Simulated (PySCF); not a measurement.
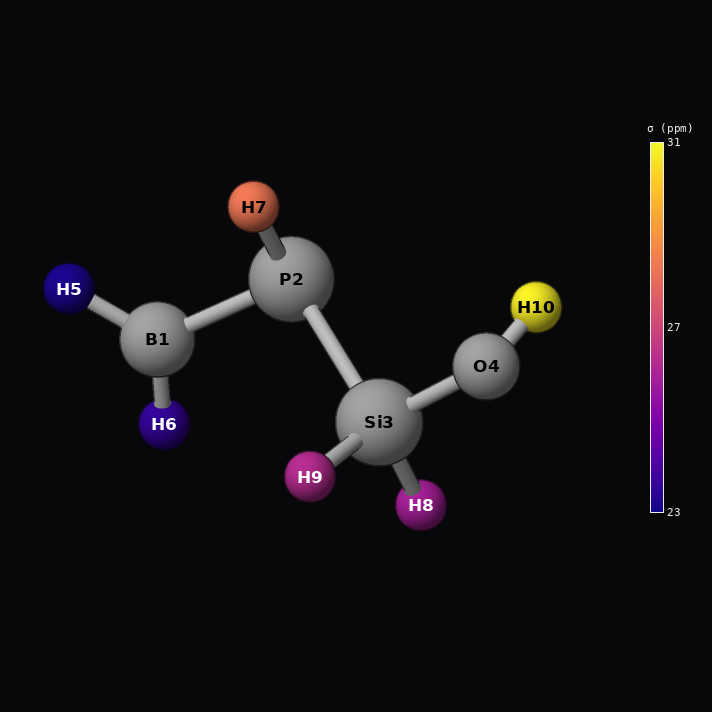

Atoms are coloured by their isotropic NMR shieldings (H only, the others grey). Computed geometry: GFN2-xTB optimisation. No frequency run is at hand to confirm it as a minimum. Properties computed with GIAO PBE0/pcSseg-1 NMR shielding, non-relativistic, gas phase (PySCF 2.14.0).

List the isotropic NMR shieldings of the H atoms.

| atom | σ (ppm) |
| --- | --- |
| H5 | 23.18 |
| H6 | 23.56 |
| H7 | 28.26 |
| H8 | 25.92 |
| H9 | 26.25 |
| H10 | 30.73 |

The geometry is semi-empirical. Around B, P, Si such bond lengths and angles can be off by a tenth of an ångström or more and by several degrees, and values that hang on the shape move with them.

Cost: the PBE0/pcSseg-1 NMR shielding run behind this (10 atoms in its input) took 7.8 s on one thread of Arm Neoverse V1, with a peak memory of 0.49 GiB. The host was shared, so the time is rough.
